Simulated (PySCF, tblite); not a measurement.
# C₅H₁₀GaNSSi: geometry, infrared bands and NMR shifts

Wanted: the infrared bands and NMR shifts of C₅H₁₀GaNSSi (`[SiH3][S][GaH2-][n+]1ccccc1`), by calculation.

The runs use tblite 0.8.0 and PySCF 2.14.0, with density-fitted response routines of our own; the level of theory stands in each step. All values are computed, except where a source is named. Atoms are numbered from 0 throughout.

## Step 1: Starting geometry

19 atoms, charge 0, multiplicity 1; geometry from: force field or distance geometry start.

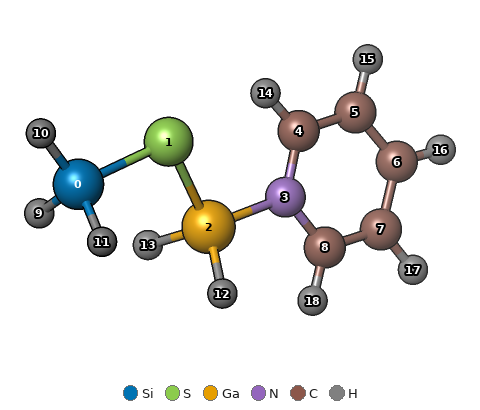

The starting geometry (silicon blue, sulfur green, gallium amber, nitrogen purple, carbon brown, hydrogen grey), atoms numbered.

## Step 2: Relaxing the molecule with GFN2-xTB

Job settings and geometry (Å):

```
{"job": {"kind": "relax", "xc": "GFN2-xTB", "basis": "xTB"}, "charge": 0, "multiplicity": 1}
Si     4.397000     0.795600    -0.233300
S      2.310200     1.409000    -0.114900
Ga     1.134400    -0.541900    -0.206100
N     -0.741000    -0.222800     0.003600
C     -1.221600     0.904100     0.556600
C     -2.601600     1.080000     0.686200
C     -3.462500     0.090400     0.271900
C     -2.932800    -1.070500    -0.271000
C     -1.564300    -1.233600    -0.404600
H      4.518300    -0.271000     0.780000
H      5.293700     1.901500     0.009600
H      4.566200     0.157200    -1.549100
H      1.492200    -1.363300    -1.504500
H      1.631900    -1.435700     1.052300
H     -0.520800     1.673600     0.865200
H     -3.027100     1.980600     1.128100
H     -4.534000     0.176200     0.364800
H     -3.596600    -1.877100    -0.608300
H     -1.151400    -2.143100    -0.834100
```

Run with:

```bash
OMP_NUM_THREADS=1 python probes_run.py task.json out
```

The driver reads the jobs from task.json and runs them one after another.

What it wrote:

```text
step      E/eV     max force
  0    -678.87728    2.408
  1    -679.03642    1.834
  2    -679.16533    1.046
  3    -679.25846    0.654
  4    -679.29525    0.483
  5    -679.31618    0.342
  6    -679.32761    0.293
  7    -679.33603    0.278
  8    -679.34063    0.148
  9    -679.34348    0.171
 10    -679.34699    0.180
 11    -679.35130    0.179
 12    -679.35660    0.199
 13    -679.36215    0.208
 14    -679.36670    0.176
 15    -679.36948    0.130
 16    -679.37112    0.097
 17    -679.37246    0.118
 18    -679.37389    0.130
 19    -679.37546    0.112
 20    -679.37703    0.098
 21    -679.37845    0.080
 22    -679.37961    0.076
 23    -679.38048    0.074
 24    -679.38124    0.080
 25    -679.38210    0.074
 26    -679.38322    0.090
 27    -679.38447    0.096
 28    -679.38545    0.075
 29    -679.38599    0.048
 30    -679.38630    0.044
 31    -679.38657    0.050
 32    -679.38685    0.046
 33    -679.38708    0.037
 34    -679.38725    0.033
 35    -679.38739    0.030
 36    -679.38752    0.031
 37    -679.38768    0.033
 38    -679.38787    0.040
 39    -679.38807    0.040
 40    -679.38827    0.032
 41    -679.38849    0.047
 42    -679.38877    0.062
 43    -679.38911    0.065
 44    -679.38942    0.048
 45    -679.38961    0.035
 46    -679.38972    0.028
 47    -679.38983    0.035
 48    -679.39001    0.042
 49    -679.39024    0.047
 50    -679.39045    0.038
 51    -679.39057    0.020
 52    -679.39067    0.026
 53    -679.39079    0.029
 54    -679.39094    0.036
 55    -679.39110    0.030
 56    -679.39124    0.024
 57    -679.39136    0.026
 58    -679.39148    0.027
 59    -679.39159    0.030
 60    -679.39168    0.025
 61    -679.39177    0.022
 62    -679.39188    0.040
 63    -679.39201    0.046
 64    -679.39216    0.034
 65    -679.39232    0.030
 66    -679.39252    0.038
 67    -679.39279    0.048
 68    -679.39310    0.055
 69    -679.39338    0.043
 70    -679.39359    0.032
 71    -679.39380    0.042
 72    -679.39408    0.046
 73    -679.39451    0.059
 74    -679.39504    0.070
 75    -679.39553    0.064
 76    -679.39587    0.037
 77    -679.39608    0.035
 78    -679.39621    0.032
 79    -679.39632    0.034
 80    -679.39645    0.029
 81    -679.39660    0.022
 82    -679.39666    0.016
 83    -679.39671    0.014
 84    -679.39674    0.014
 85    -679.39678    0.017
 86    -679.39681    0.016
 87    -679.39685    0.017
 88    -679.39688    0.015
 89    -679.39691    0.018
 90    -679.39694    0.017
 91    -679.39697    0.014
 92    -679.39700    0.017
 93    -679.39704    0.020
 94    -679.39709    0.026
 95    -679.39714    0.023
 96    -679.39719    0.011
 97    -679.39722    0.013
 98    -679.39727    0.017
 99    -679.39731    0.020
100    -679.39736    0.015
101    -679.39739    0.016
102    -679.39743    0.017
103    -679.39747    0.019
104    -679.39753    0.018
105    -679.39760    0.018
106    -679.39766    0.018
107    -679.39773    0.017
108    -679.39780    0.018
109    -679.39786    0.018
110    -679.39793    0.024
111    -679.39800    0.023
112    -679.39805    0.014
113    -679.39808    0.011
114    -679.39810    0.013
115    -679.39814    0.019
116    -679.39819    0.023
117    -679.39824    0.024
118    -679.39827    0.014
119    -679.39828    0.008
```

The steps of the relaxation: (not every step is listed)

```csv
step,energy from step 0 (eV),largest force (eV/Å)
0,0.0000,2.4076
1,-0.1591,1.8339
2,-0.2880,1.0457
3,-0.3812,0.6537
4,-0.4180,0.4827
5,-0.4389,0.3418
6,-0.4503,0.2933
7,-0.4588,0.2782
8,-0.4633,0.1481
18,-0.4966,0.1299
28,-0.5082,0.0754
38,-0.5106,0.0400
48,-0.5127,0.0420
58,-0.5142,0.0268
68,-0.5158,0.0553
78,-0.5189,0.0319
88,-0.5196,0.0152
98,-0.5200,0.0166
108,-0.5205,0.0180
114,-0.5208,0.0130
115,-0.5209,0.0187
116,-0.5209,0.0233
117,-0.5210,0.0237
118,-0.5210,0.0137
119,-0.5210,0.0081
```

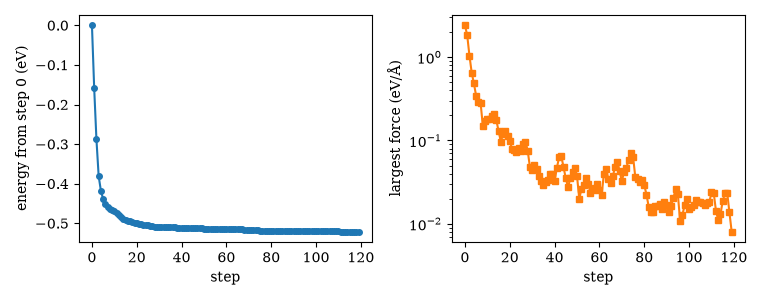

Energy and largest force along the relaxation.

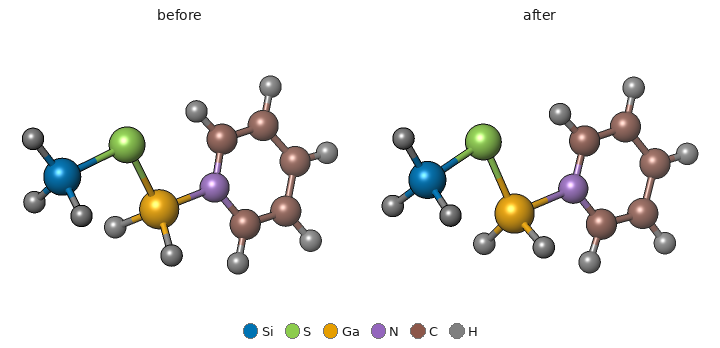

The geometry before (left) and after (right).

Distances of close pairs at the start and the end, largest changes first:

```csv
bond,before (Å),after (Å),change (Å)
Ga2–N3,1.914,2.070,+0.156
Ga2–H13,1.622,1.556,-0.066
S1–Ga2,2.280,2.222,-0.057
N3–C8,1.366,1.329,-0.037
Si0–S1,2.178,2.143,-0.035
Ga2–H12,1.578,1.557,-0.021
C7–H17,1.098,1.079,-0.019
N3–C4,1.344,1.327,-0.017
```

The next job starts from the end point, and lists it.

## Step 3: Infrared spectrum with GFN2-xTB

Job settings and geometry (Å):

```
{"job": {"kind": "ir", "xc": "GFN2-xTB", "basis": "xTB"}, "charge": 0, "multiplicity": 1}
Si     4.210944     0.699241    -0.148827
S      2.225798     1.394751     0.261684
Ga     1.341851    -0.581804    -0.238311
N     -0.676901    -0.213618     0.036038
C     -1.186839     0.940582     0.448207
C     -2.552318     1.134044     0.572806
C     -3.406008     0.089127     0.255720
C     -2.862751    -1.114856    -0.171742
C     -1.488518    -1.221375    -0.266401
H      4.583026    -0.339243     0.815700
H      4.991992     1.915338     0.022307
H      4.298983     0.170350    -1.513881
H      1.325398    -1.025104    -1.730529
H      1.546422    -1.766250     0.749321
H     -0.464143     1.716759     0.675721
H     -2.934779     2.084686     0.908562
H     -4.475880     0.208822     0.338517
H     -3.492930    -1.951805    -0.428034
H     -0.993151    -2.130393    -0.594319
```

What it wrote:

```text
mode    cm-1     km/mol
  1      27.7      3.88
  2      36.0      2.06
  3      55.9      4.14
  4      64.2      0.13
  5      79.9      1.04
  6     100.6      1.41
  7     138.0      0.51
  8     187.9      9.90
  9     346.1     18.35
 10     352.7     20.34
 11     363.3     43.31
 12     402.7     72.04
 13     463.0     12.66
 14     512.1     80.96
 15     530.8     65.56
 16     567.1    497.74
 17     583.9     87.15
 18     605.4      0.29
 19     612.1      1.04
 20     683.8     22.03
 21     727.9    345.12
 22     733.0     14.06
 23     748.2    147.46
 24     771.6    207.76
 25     783.2    629.58
 26     893.7      0.01
 27     910.9      0.33
 28     924.5      0.07
 29     941.1      0.00
 30     988.4     19.23
 31    1079.7      7.06
 32    1095.3     15.61
 33    1099.4     11.61
 34    1162.7      0.04
 35    1195.4     19.41
 36    1270.8      6.88
 37    1303.4      4.42
 38    1411.3     17.36
 39    1436.9      1.58
 40    1564.4      2.10
 41    1584.8     43.83
 42    1663.6    273.50
 43    1669.3    434.31
 44    2217.6    249.61
 45    2231.1    202.28
 46    2336.0    216.25
 47    3010.3      6.48
 48    3033.7      0.06
 49    3090.8      6.68
 50    3107.2     11.98
 51    3111.1      7.46
```

Hardware: 1 thread of Arm Neoverse N1, shared host.

The strongest bands and the atoms that carry them (share of the mass-weighted mode):

```csv
cm⁻¹,km/mol,atoms
567,497.7,"H12 33 %, H13 25 %, H10 18 %"
728,345.1,"H12 45 %, H13 44 %"
772,207.8,"H11 38 %, H9 35 %, H10 22 %"
783,629.6,"H9 32 %, H11 31 %, H10 23 %"
1664,273.5,H12 95 %
1669,434.3,H13 95 %
2218,249.6,H11 95 %
2336,216.2,H10 97 %
```

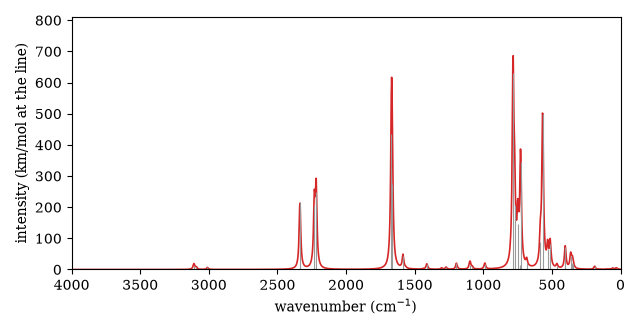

The infrared spectrum from these modes, unscaled. Lines are broadened to a width of 14 cm⁻¹ (Lorentzian).

## Step 4: Shielding tensors: PBE0/pcSseg-1

The job, as its differences from that of step 3:

```diff
@@ -1,2 +1,2 @@
-{"job": {"kind": "ir", "xc": "GFN2-xTB", "basis": "xTB"}, "charge": 0, "multiplicity": 1}
+{"job": {"kind": "nmr", "xc": "PBE0", "basis": "pcSseg-1"}, "charge": 0, "multiplicity": 1}
 Si     4.210944     0.699241    -0.148827
```

Method: GIAO PBE0/pcSseg-1 NMR shielding, non-relativistic, gas phase.

What it wrote:

```text
coarse grid: 75888 points
cycle   1  E = -2862.7302260296  dE =  6.992e-01  |g| = 9.715e-01  |ddm| = 4.223e+00
cycle   2  E = -2862.6839460331  dE =  4.628e-02  |g| = 1.120e+00  |ddm| = 1.255e+00
cycle   3  E = -2862.8157597051  dE = -1.318e-01  |g| = 1.105e-01  |ddm| = 7.955e-01
cycle   4  E = -2862.8171797565  dE = -1.420e-03  |g| = 7.311e-02  |ddm| = 1.834e-01
cycle   5  E = -2862.8185561541  dE = -1.376e-03  |g| = 1.245e-02  |ddm| = 6.860e-02
cycle   6  E = -2862.8185933958  dE = -3.724e-05  |g| = 3.160e-03  |ddm| = 1.592e-02
cycle   7  E = -2862.8185958485  dE = -2.453e-06  |g| = 1.283e-03  |ddm| = 4.190e-03
final grid: 157720 points
cycle   8  E = -2862.8186251524  dE =  8.137e-07  |g| = 2.206e-03  |ddm| = 3.765e-03
cycle   9  E = -2862.8186221920  dE =  2.960e-06  |g| = 3.987e-03  |ddm| = 5.545e-03
cycle  10  E = -2862.8186264388  dE = -4.247e-06  |g| = 1.894e-04  |ddm| = 3.589e-03
cycle  11  E = -2862.8186264475  dE = -8.637e-09  |g| = 3.619e-05  |ddm| = 1.744e-04
cycle  12  E = -2862.8186264478  dE = -3.110e-10  |g| = 1.146e-05  |ddm| = 4.602e-05
converged SCF energy = -2862.8186264478

GIAO shielding tensors (ppm)
atom      isotropic    diamagn.    paramagn.     s11        s22        s33       span
  0 Si     413.117     878.357    -465.240    365.109    407.696    466.546    101.437
  1 S      883.033    1062.698    -179.664    869.556    879.078    900.466     30.910
  2 Ga    1426.589    2642.238   -1215.648   1323.253   1429.879   1526.637    203.384
  3 N      -23.366     336.196    -359.562   -197.425   -144.574    271.902    469.328
  4 C       32.136     252.810    -220.673    -75.721     14.024    158.106    233.827
  5 C       55.575     257.651    -202.076    -56.409     44.193    178.939    235.347
  6 C       39.952     253.373    -213.422    -76.048     12.169    183.733    259.781
  7 C       56.763     257.587    -200.824    -54.321     45.479    179.131    233.452
  8 C       31.969     251.528    -219.558    -73.431     17.137    152.201    225.631
  9 H       26.850      27.922      -1.072     22.688     24.532     33.329     10.641
 10 H       26.807      27.571      -0.764     22.279     24.342     33.800     11.521
 11 H       26.853      27.970      -1.116     22.628     24.859     33.073     10.446
 12 H       26.602      31.972      -5.370     19.317     23.050     37.439     18.122
 13 H       26.567      31.815      -5.248     19.448     22.828     37.426     17.978
 14 H       22.355      33.291     -10.936     15.049     20.587     31.429     16.381
 15 H       23.871      30.281      -6.410     20.403     23.888     27.322      6.919
 16 H       23.445      28.057      -4.612     20.247     23.666     26.422      6.175
 17 H       23.936      29.457      -5.521     20.571     24.305     26.934      6.362
 18 H       22.675      32.290      -9.615     16.776     21.296     29.953     13.177
```

Wall time 1.7 min (1 thread of Arm Neoverse N1, shared host); peak memory 1.2 GiB.

The references, computed at this level on geometries of the same kind, shield at (ppm): ¹H TMS 31.72, ¹³C TMS 186.9, ²⁹Si TMS 349.2, ¹⁵N NH3 267.7, ³³S CS2 504. Their shielding less the atom's gives the shift. The references are single molecules in the gas phase, so shifts against H2O, NH3, PH3, H3PO4 or CFCl3 are not on the usual liquid scales and can be off by tens of ppm. Atoms listed in one row are averaged.

```csv
atoms,environment,σ (ppm),δ (ppm)
"C4, C8",aromatic CH next to a ring nitrogen,32.1,154.9
C6,aromatic CH,40.0,147.0
"C5, C7",aromatic CH,56.2,130.8
"H14, H18",hydrogen on an aromatic CH next to a ring nitrogen,22.51,9.20
H16,hydrogen on an aromatic CH,23.45,8.27
"H15, H17",hydrogen on an aromatic CH,23.90,7.81
"H12, H13","hydrogen on a Ga bonded to N, S",26.58,5.13
"H9, H10, H11",hydrogen on a silicon bonded to S,26.84,4.88
Si0,"silicon bonded to S, 3 H",413.1,-64.0
S1,"sulfur bonded to Ga, Si",883,-379
Ga2,"Ga bonded to N, S, 2 H",1427,–
N3,donor nitrogen of a Lewis adduct,-23.4,291.1
```

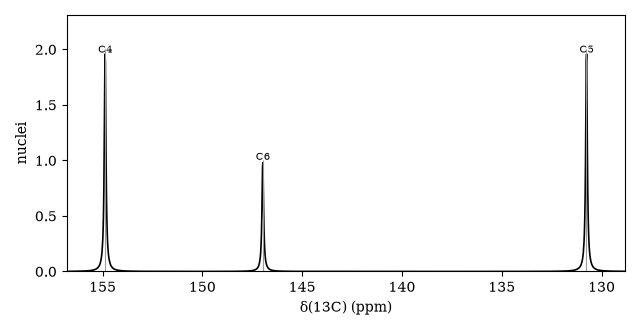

¹³C lines at the computed shifts, without couplings. Lines are broadened to a width of 0.10 ppm (Lorentzian).

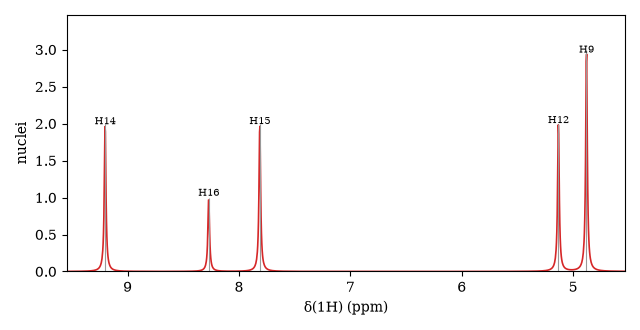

¹H lines at the computed shifts, without couplings. Lines are broadened to a width of 0.02 ppm (Lorentzian).

The run also stored atomic charges by several schemes (e):

```csv
atoms,Mulliken,IAO,Hirshfeld,ESP fit
Si0,0.47,0.55,0.28,0.36
S1,-0.64,-0.50,-0.27,-0.49
Ga2,0.51,0.33,0.24,0.32
N3,-0.71,-0.17,-0.06,-0.12
"C4, C8",0.26,0.01,0.05,0.13
"C5, C7",-0.17,-0.16,-0.03,-0.29
C6,0.02,-0.10,-0.01,0.07
```

IAO charges:

Si0 0.55; S1 -0.50; Ga2 0.33; N3 -0.17; C4 0.01; C5 -0.16; C6 -0.10; C7 -0.16; C8 0.02; H9 -0.12; H10 -0.11; H11 -0.12; H12 -0.17; H13 -0.17; H14 0.18; H15 0.18; H16 0.17; H17 0.17; H18 0.17

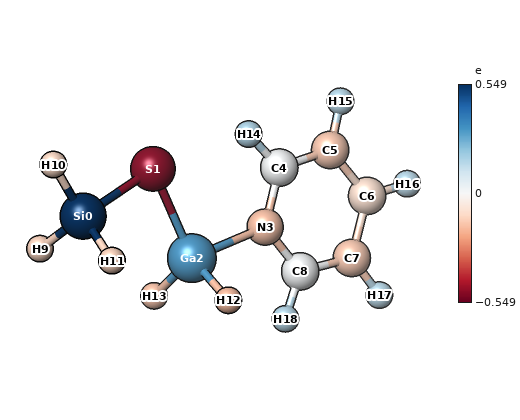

IAO charges, as colours on the atoms.

Mayer bond orders: Si0–S1 0.96, S1–Ga2 0.86, Ga2–N3 0.25, N3–C4 1.33, C4–C5 1.41, C5–C6 1.43, C6–C7 1.41, C7–C8 1.43, C8–N3 1.32.

Ring of atoms N3, C4, C5, C6, C7, C8: NICS(0) -7.3, NICS(1) -10.9, NICS(1)zz -27.1 ppm (means of both faces).

## Step 5: Results

```
                                                               quantity                             value
                              strongest single infrared mode (GFN2-xTB)              783 cm⁻¹, 630 km/mol
                                           zero-point energy (GFN2-xTB)                     78.4 kcal/mol
¹³C shifts against TMS (PBE0/pcSseg-1, means over atoms taken as alike)           154.9, 147.0, 130.8 ppm
 ¹H shifts against TMS (PBE0/pcSseg-1, means over atoms taken as alike)  9.20, 8.27, 7.81, 5.13, 4.88 ppm
                                ²⁹Si shifts against TMS (PBE0/pcSseg-1)                         -64.0 ppm
                                 ³³S shifts against CS2 (PBE0/pcSseg-1)                          -379 ppm
                                 ¹⁵N shifts against NH3 (PBE0/pcSseg-1)                         291.1 ppm
                                       shieldings of Ga (PBE0/pcSseg-1)                    Ga2 1426.6 ppm
```

In words: The optimisation took 119 steps and gained 0.521 eV; among the close pairs (by a distance rule), Ga2–N3 changed most, from 1.914 to 2.070 Å. All 51 modes are real, so the xTB geometry is a minimum. The strongest single mode, at 783 cm⁻¹, is spread over several atoms, H9, H11, H10 among them. GFN2-xTB is a fitted tight-binding method: band positions and strengths are rough. Its intensities can rank the bands wrongly. At PBE0/pcSseg-1: The largest span, 469 ppm, is at N3, where the paramagnetic term is -360 ppm. NICS(1)zz of -27 ppm above the planar ring from N3 marks a diatropic (aromatic) ring current. Spin-orbit coupling is left out, which matters for shieldings and couplings at and beside the heavy atoms.
